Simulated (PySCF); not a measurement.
**4-(methylthio)pyridine: a tour of settings**

Aim: see how 4-(methylthio)pyridine (`CSc1ccncc1`) answers to the choice of functional, basis, grid and SCF options.

The runs use PySCF 2.14.0, with density-fitted response routines of our own; the level of theory stands in each step. All values are computed, except where a source is named. Atoms count from 0, in the outputs and in this text.

## (1) The starting structure

15 atoms, charge 0, multiplicity 1; geometry from: GFN2-xTB.

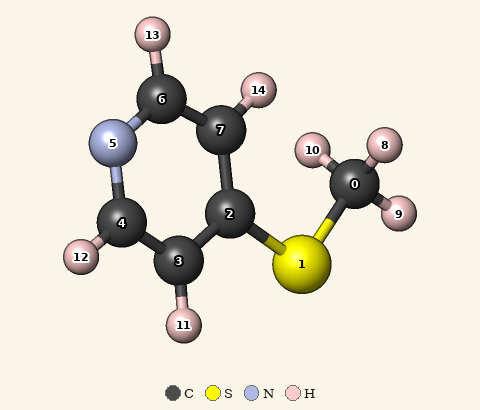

As it starts; carbon dark grey, sulfur yellow, nitrogen light blue, hydrogen pink, atoms numbered.

## (2) Nuclear shieldings: PBE0/pcSseg-1

The job: settings as JSON, then the geometry in Å.

```
{"job": {"kind": "nmr", "xc": "PBE0", "basis": "pcSseg-1"}, "charge": 0, "multiplicity": 1}
C      2.721373     0.272573    -0.157336
S      1.636492    -1.176621    -0.292871
C      0.019851    -0.514657    -0.077287
C     -1.049407    -1.407587    -0.151665
C     -2.330469    -0.918434     0.015903
N     -2.605250     0.357603     0.239894
C     -1.588756     1.197396     0.305399
C     -0.261315     0.825646     0.159106
H      2.628898     0.714092     0.830735
H      3.730110    -0.102302    -0.301017
H      2.481865     0.990141    -0.936618
H     -0.868812    -2.454229    -0.338733
H     -3.185040    -1.580189    -0.031982
H     -1.847261     2.233211     0.484699
H      0.513305     1.571348     0.229860
```

Level: GIAO PBE0/pcSseg-1 NMR shielding, non-relativistic, gas phase.

The run is started by

```bash
$ OMP_NUM_THREADS=1 python probes_run.py task.json out
```

The driver reads the jobs from task.json and runs them one after another.

Standard output:

```text
coarse grid: 13544 points
cycle   1  E = -685.1708810757  dE =  1.348e+00  |g| = 3.477e-01  |ddm| = 3.840e+00
cycle   2  E = -685.1598443498  dE =  1.104e-02  |g| = 4.316e-01  |ddm| = 9.365e-01
cycle   3  E = -685.2012413017  dE = -4.140e-02  |g| = 1.027e-01  |ddm| = 5.288e-01
cycle   4  E = -685.2033795159  dE = -2.138e-03  |g| = 4.305e-02  |ddm| = 1.355e-01
cycle   5  E = -685.2038414327  dE = -4.619e-04  |g| = 1.098e-02  |ddm| = 5.679e-02
cycle   6  E = -685.2038707727  dE = -2.934e-05  |g| = 2.649e-03  |ddm| = 1.374e-02
cycle   7  E = -685.2038721199  dE = -1.347e-06  |g| = 9.109e-04  |ddm| = 2.551e-03
final grid: 127592 points
cycle   8  E = -685.2528950465  dE = -4.012e-05  |g| = 9.412e-03  |ddm| = 4.688e-02
cycle   9  E = -685.2528820531  dE =  1.299e-05  |g| = 1.180e-02  |ddm| = 2.133e-02
cycle  10  E = -685.2529173225  dE = -3.527e-05  |g| = 1.170e-03  |ddm| = 1.311e-02
cycle  11  E = -685.2529176398  dE = -3.173e-07  |g| = 4.895e-04  |ddm| = 1.796e-03
cycle  12  E = -685.2529176964  dE = -5.657e-08  |g| = 1.077e-04  |ddm| = 5.869e-04
cycle  13  E = -685.2529176989  dE = -2.578e-09  |g| = 4.250e-05  |ddm| = 1.739e-04
cycle  14  E = -685.2529176994  dE = -4.188e-10  |g| = 1.419e-05  |ddm| = 4.885e-05
converged SCF energy = -685.2529176994

GIAO shielding tensors (ppm)
atom      isotropic    diamagn.    paramagn.     s11        s22        s33       span
  0 C      169.118     252.397     -83.278    161.224    162.784    183.347     22.123
  1 S      484.195    1056.988    -572.793    335.176    408.228    709.182    374.006
  2 C       28.307     261.864    -233.558    -58.912    -14.680    158.512    217.423
  3 C       61.700     253.758    -192.057    -45.037     63.639    166.498    211.535
  4 C       32.735     250.226    -217.491    -74.454     27.682    144.978    219.433
  5 N      -74.554     331.488    -406.042   -373.817   -158.599    308.754    682.571
  6 C       31.075     250.196    -219.121    -78.229     27.165    144.289    222.518
  7 C       66.981     256.359    -189.378    -42.407     63.994    179.357    221.763
  8 H       29.222      31.137      -1.915     24.613     26.636     36.416     11.803
  9 H       29.431      28.231       1.199     24.200     26.738     37.355     13.156
 10 H       29.256      31.190      -1.934     24.679     26.709     36.380     11.701
 11 H       24.495      32.176      -7.682     20.851     22.557     30.076      9.224
 12 H       23.021      28.376      -5.355     18.970     23.013     27.080      8.111
 13 H       22.941      29.550      -6.609     18.739     22.610     27.474      8.735
 14 H       24.943      35.253     -10.310     20.852     22.775     31.201     10.348
```

It took 23 s on 1 thread of Intel Xeon Platinum 8488C, shared host; peak memory 0.81 GiB.

The references, computed at this level on geometries of the same kind, shield at (ppm): 1H TMS 31.72, 13C TMS 186.9, 15N NH3 267.7, 33S CS2 504. Their shielding less the atom's gives the shift. The references are single molecules in the gas phase, so shifts against H2O, NH3, PH3, H3PO4 or CFCl3 are not on the usual liquid scales and can be off by tens of ppm. Atoms listed in one row are averaged.

```tsv
atoms	environment	σ (ppm)	δ (ppm)	δ scaled to CDCl3
C2	aromatic carbon bearing sulfur	28.3	158.6	148.5
C4, C6	aromatic CH next to a ring nitrogen	31.9	155.0	149.4
C3, C7	aromatic CH	64.3	122.6	117.7
C0	methyl carbon bonded to S	169.1	17.8	11.1
H12, H13	hydrogen on an aromatic CH next to a ring nitrogen	22.98	8.74	8.34
H11, H14	hydrogen on an aromatic CH	24.72	7.00	6.70
H8, H9, H10	hydrogen on a methyl carbon bonded to S	29.30	2.41	2.38
S1	sulfide sulfur	484	20	–
N5	pyridine-type ring nitrogen	-74.6	342.3	–
```

The scaled column applies a straight-line fit of computed shieldings to shifts measured in CDCl3, with any fitted terms for Cl, Br or S neighbours (root-mean-square error 0.16 ppm for H, 1.9 ppm for C).

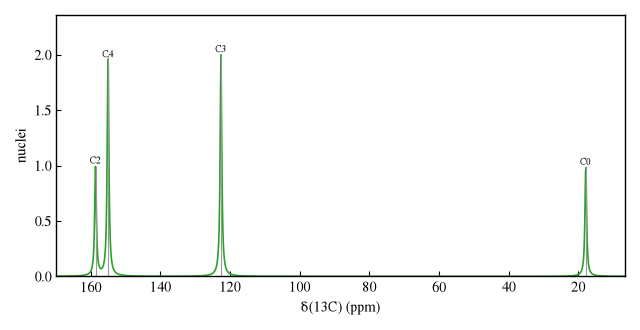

13C lines at the computed shifts, without couplings. Lines are broadened to a width of 0.56 ppm (Lorentzian).

Charges from the same density, by scheme (e):

```tsv
atoms	Mulliken	IAO	Hirshfeld	ESP fit
C0	-0.40	-0.51	-0.11	-0.45
S1	0.11	0.17	0.03	-0.16
C2	-0.26	-0.08	-0.01	0.45
C3, C7	-0.12	-0.21	-0.07	-0.60
C4, C6	0.17	0.00	0.02	0.51
N5	-0.42	-0.29	-0.17	-0.71
```

Hirshfeld charges:

C0 -0.11; S1 0.03; C2 -0.01; C3 -0.07; C4 0.02; N5 -0.17; C6 0.02; C7 -0.07; H8 0.05; H9 0.06; H10 0.05; H11 0.05; H12 0.05; H13 0.05; H14 0.05

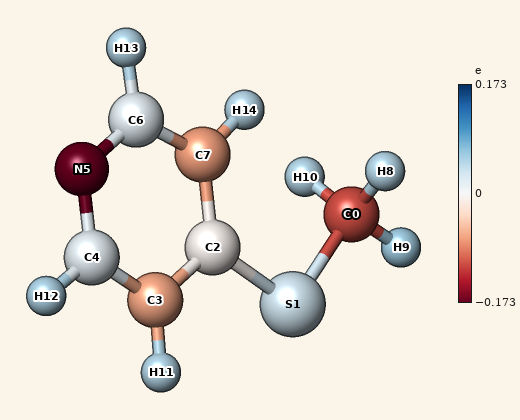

Hirshfeld charges, as colours on the atoms.

Mayer bond orders: C0–S1 1.01, S1–C2 1.10, C2–C3 1.35, C3–C4 1.43, C4–N5 1.46, N5–C6 1.50, C6–C7 1.40, C7–C2 1.32.

Ring of atoms C2, C3, C4, N5, C6, C7: NICS(0) -6.6, NICS(1) -10.4, NICS(1)zz -25.7 ppm (means of both faces).

## (3) TDDFT and polarisability: PBE0/def2-SVPD

Same as in step 2 but for these lines:

```diff
@@ -1,2 +1,2 @@
-{"job": {"kind": "nmr", "xc": "PBE0", "basis": "pcSseg-1"}, "charge": 0, "multiplicity": 1}
+{"job": {"kind": "uv", "xc": "PBE0", "basis": "def2-SVPD", "nstates": 6, "ntriplets": 2}, "charge": 0, "multiplicity": 1}
 C      2.721373     0.272573    -0.157336
```

With the program's defaults for keys left out, this is: TDDFT PBE0/def2-SVPD, vertical, gas phase, core orbitals frozen in the response.

Standard output:

```text
coarse grid: 13544 points
cycle   1  E = -684.8882715970  dE =  1.275e+00  |g| = 3.323e-01  |ddm| = 1.056e+01
cycle   2  E = -684.8747459489  dE =  1.353e-02  |g| = 4.293e-01  |ddm| = 5.368e+00
cycle   3  E = -684.9174075221  dE = -4.266e-02  |g| = 9.804e-02  |ddm| = 3.685e+00
cycle   4  E = -684.9193930552  dE = -1.986e-03  |g| = 4.234e-02  |ddm| = 4.902e-01
cycle   5  E = -684.9198503735  dE = -4.573e-04  |g| = 1.096e-02  |ddm| = 1.844e-01
cycle   6  E = -684.9198812304  dE = -3.086e-05  |g| = 2.760e-03  |ddm| = 3.304e-02
cycle   7  E = -684.9198829168  dE = -1.686e-06  |g| = 8.345e-04  |ddm| = 1.574e-02
final grid: 127592 points
cycle   8  E = -684.9952822786  dE = -4.497e-05  |g| = 9.198e-03  |ddm| = 2.075e-01
cycle   9  E = -684.9952672286  dE =  1.505e-05  |g| = 1.179e-02  |ddm| = 8.028e-02
cycle  10  E = -684.9953047374  dE = -3.751e-05  |g| = 1.268e-03  |ddm| = 4.621e-02
cycle  11  E = -684.9953051236  dE = -3.862e-07  |g| = 4.978e-04  |ddm| = 8.172e-03
cycle  12  E = -684.9953051834  dE = -5.985e-08  |g| = 1.081e-04  |ddm| = 2.920e-03
cycle  13  E = -684.9953051863  dE = -2.830e-09  |g| = 4.829e-05  |ddm| = 5.240e-04
cycle  14  E = -684.9953051868  dE = -5.809e-10  |g| = 1.233e-05  |ddm| = 1.787e-04
converged SCF energy = -684.9953051868

Static polarisability (au): isotropic 97.128, principal 59.841 99.558 131.983

Singlet excitations
state   eV       nm        f      main configurations
  1   4.9481    250.6   0.00365   H-1->L 0.97
  2   4.9650    249.7   0.01261   H->L+1 0.74, H->L 0.15, H-2->L 0.10
  3   5.1021    243.0   0.00025   H-1->L+1 0.98
  4   5.1601    240.3   0.22227   H->L 0.80, H->L+1 0.13
  5   5.5263    224.4   0.00014   H->L+2 0.88
  6   6.1408    201.9   0.11786   H-2->L 0.73, H-3->L+1 0.12, H->L+1 0.11

Triplet excitations (Tamm-Dancoff, eV): 3.8847 4.2790
```

Run time: 32 s. Hardware: 1 thread of Intel Xeon Platinum 8488C, shared host; peak memory 0.9 GiB.

The orbitals next to the gap, with their largest atomic shares:

```tsv
orbital	eV	atoms
HOMO−3	-9.26	C2 25 %, N5 21 %, S1 18 %
HOMO−2	-7.78	C7 22 %, C4 20 %, C6 19 %
HOMO−1	-7.37	N5 60 %, C6 11 %, C4 10 %
HOMO	-6.65	S1 51 %, C2 11 %, N5 8 %
LUMO	-0.79	C2 24 %, N5 20 %, C6 13 %
LUMO+1	-0.55	C4 21 %, C7 19 %, C3 16 %
LUMO+2	0.23	S1 46 %, C0 18 %, H8 8 %
```

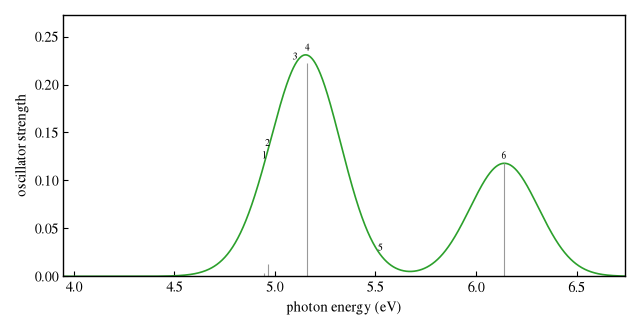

Absorption spectrum from the 6 singlet states computed; above the last one it falls off for lack of states. Lines are broadened to a width of 0.40 eV (Gaussian).

Ground-state properties from the same run:

```tsv
property	computed
dipole moment (D)	2.87
polarisability (Å³)	14.39
HOMO–LUMO gap (eV)	5.86
−ε(HOMO) (eV)	6.65
```

## (4) Nuclear shieldings: wB97X/pcseg-1

Same as in step 3 but for these lines:

```diff
@@ -1,2 +1,2 @@
-{"job": {"kind": "uv", "xc": "PBE0", "basis": "def2-SVPD", "nstates": 6, "ntriplets": 2}, "charge": 0, "multiplicity": 1}
+{"job": {"kind": "nmr", "xc": "wB97X", "basis": "pcseg-1", "pop": true, "scf": {"guess": "huckel"}}, "charge": 0, "multiplicity": 1}
 C      2.721373     0.272573    -0.157336
```

With the program's defaults for keys left out, this is: GIAO wB97X/pcseg-1 NMR shielding, non-relativistic, gas phase.

Standard output:

```text
final grid: 127592 points
cycle   1  E = -683.8276375987  dE = -1.699e+00  |g| = 2.726e+00  |ddm| = 5.445e+00
cycle   2  E = -683.6724864175  dE =  1.552e-01  |g| = 2.791e+00  |ddm| = 5.387e+00
cycle   3  E = -685.5876539097  dE = -1.915e+00  |g| = 3.840e-01  |ddm| = 3.613e+00
cycle   4  E = -685.6151353673  dE = -2.748e-02  |g| = 2.225e-01  |ddm| = 6.647e-01
cycle   5  E = -685.6285754122  dE = -1.344e-02  |g| = 2.632e-02  |ddm| = 2.671e-01
cycle   6  E = -685.6289370821  dE = -3.617e-04  |g| = 1.033e-02  |ddm| = 6.946e-02
cycle   7  E = -685.6290234636  dE = -8.638e-05  |g| = 4.970e-03  |ddm| = 3.308e-02
cycle   8  E = -685.6290405064  dE = -1.704e-05  |g| = 1.636e-03  |ddm| = 1.640e-02
cycle   9  E = -685.6290420635  dE = -1.557e-06  |g| = 6.124e-04  |ddm| = 5.082e-03
cycle  10  E = -685.6290422882  dE = -2.247e-07  |g| = 2.178e-04  |ddm| = 1.795e-03
cycle  11  E = -685.6290423184  dE = -3.023e-08  |g| = 7.130e-05  |ddm| = 5.572e-04
cycle  12  E = -685.6290423241  dE = -5.728e-09  |g| = 3.408e-05  |ddm| = 2.493e-04
cycle  13  E = -685.6290423251  dE = -9.622e-10  |g| = 1.419e-05  |ddm| = 9.635e-05
converged SCF energy = -685.6290423251

GIAO shielding tensors (ppm)
atom      isotropic    diamagn.    paramagn.     s11        s22        s33       span
  0 C      182.349     252.752     -70.403    173.628    178.902    194.517     20.888
  1 S      519.702    1058.546    -538.845    370.624    417.758    770.724    400.100
  2 C       36.654     260.262    -223.608    -54.690     -6.891    171.543    226.233
  3 C       73.173     256.550    -183.377    -33.436     76.280    176.676    210.112
  4 C       44.294     251.219    -206.925    -64.175     36.930    160.126    224.301
  5 N      -52.243     333.786    -386.030   -336.626   -136.061    315.958    652.585
  6 C       43.091     251.187    -208.096    -66.866     36.476    159.664    226.530
  7 C       77.625     258.781    -181.156    -31.535     76.493    187.917    219.453
  8 H       29.498      31.626      -2.128     24.886     27.028     36.580     11.694
  9 H       29.612      28.468       1.145     24.188     26.913     37.735     13.546
 10 H       29.530      31.686      -2.156     24.943     27.106     36.541     11.599
 11 H       24.718      32.121      -7.403     20.972     22.791     30.390      9.418
 12 H       23.272      28.504      -5.232     19.172     23.349     27.295      8.123
 13 H       23.215      29.864      -6.649     18.968     22.961     27.717      8.750
 14 H       25.180      35.519     -10.339     21.008     23.045     31.486     10.477
```

Wall time 26 s (1 thread of Intel Xeon Platinum 8488C, shared host); peak memory 0.82 GiB.

Key values: δ C2 162.8, C4 155.7, C3 124.0, C0 17.1, H12 8.73, H11 7.02 ppm (means over like atoms).

## (5) Shielding tensors: PBE0/pcseg-1

Same as in step 4 but for these lines:

```diff
@@ -1,2 +1,2 @@
-{"job": {"kind": "nmr", "xc": "wB97X", "basis": "pcseg-1", "pop": true, "scf": {"guess": "huckel"}}, "charge": 0, "multiplicity": 1}
+{"job": {"kind": "nmr", "xc": "PBE0", "basis": "pcseg-1", "pop": true}, "charge": 0, "multiplicity": 1}
 C      2.721373     0.272573    -0.157336
```

Level: GIAO PBE0/pcseg-1 NMR shielding, non-relativistic, gas phase.

Standard output:

```text
coarse grid: 13544 points
cycle   1  E = -685.1517312278  dE =  1.353e+00  |g| = 3.108e-01  |ddm| = 4.317e+00
cycle   2  E = -685.1432130860  dE =  8.518e-03  |g| = 3.875e-01  |ddm| = 9.308e-01
cycle   3  E = -685.1771844142  dE = -3.397e-02  |g| = 9.223e-02  |ddm| = 5.191e-01
cycle   4  E = -685.1789500269  dE = -1.766e-03  |g| = 3.972e-02  |ddm| = 1.364e-01
cycle   5  E = -685.1793558611  dE = -4.058e-04  |g| = 9.614e-03  |ddm| = 5.750e-02
cycle   6  E = -685.1793799446  dE = -2.408e-05  |g| = 2.332e-03  |ddm| = 1.464e-02
cycle   7  E = -685.1793811621  dE = -1.218e-06  |g| = 7.126e-04  |ddm| = 2.635e-03
final grid: 127592 points
cycle   8  E = -685.2295549224  dE = -3.572e-05  |g| = 8.974e-03  |ddm| = 4.911e-02
cycle   9  E = -685.2295420468  dE =  1.288e-05  |g| = 1.130e-02  |ddm| = 2.402e-02
cycle  10  E = -685.2295768201  dE = -3.477e-05  |g| = 1.120e-03  |ddm| = 1.483e-02
cycle  11  E = -685.2295771287  dE = -3.086e-07  |g| = 4.357e-04  |ddm| = 1.884e-03
cycle  12  E = -685.2295771743  dE = -4.558e-08  |g| = 9.702e-05  |ddm| = 5.869e-04
cycle  13  E = -685.2295771766  dE = -2.326e-09  |g| = 4.097e-05  |ddm| = 1.892e-04
cycle  14  E = -685.2295771770  dE = -4.120e-10  |g| = 1.247e-05  |ddm| = 5.356e-05
converged SCF energy = -685.2295771770

GIAO shielding tensors (ppm)
atom      isotropic    diamagn.    paramagn.     s11        s22        s33       span
  0 C      178.753     253.396     -74.642    170.837    172.613    192.810     21.973
  1 S      498.168    1058.256    -560.088    359.000    407.467    728.038    369.038
  2 C       35.951     260.457    -224.506    -47.074    -10.976    165.903    212.978
  3 C       70.980     255.205    -184.225    -32.214     71.680    173.474    205.688
  4 C       43.911     250.612    -206.701    -59.981     35.574    156.139    216.120
  5 N      -54.715     332.544    -387.259   -343.840   -133.652    313.348    657.189
  6 C       42.442     250.493    -208.051    -63.463     35.195    155.595    219.057
  7 C       75.966     257.949    -181.983    -30.243     72.045    186.096    216.338
  8 H       29.364      31.466      -2.103     24.817     26.798     36.475     11.659
  9 H       29.455      28.481       0.974     24.221     26.807     37.337     13.117
 10 H       29.395      31.521      -2.126     24.877     26.873     36.436     11.559
 11 H       24.677      32.004      -7.327     21.043     22.721     30.267      9.225
 12 H       23.205      28.375      -5.170     19.122     23.293     27.201      8.080
 13 H       23.131      29.613      -6.483     18.901     22.864     27.628      8.727
 14 H       25.150      35.216     -10.067     21.082     22.944     31.422     10.340
```

It took 18 s on 1 thread of Intel Xeon Platinum 8488C, shared host; peak memory 0.75 GiB.

This run: δ C2 161.0, C4 153.8, C3 123.5, C0 18.2, H12 8.70, H11 6.96 ppm (means over like atoms).

(Continued in part 2 of 2.)
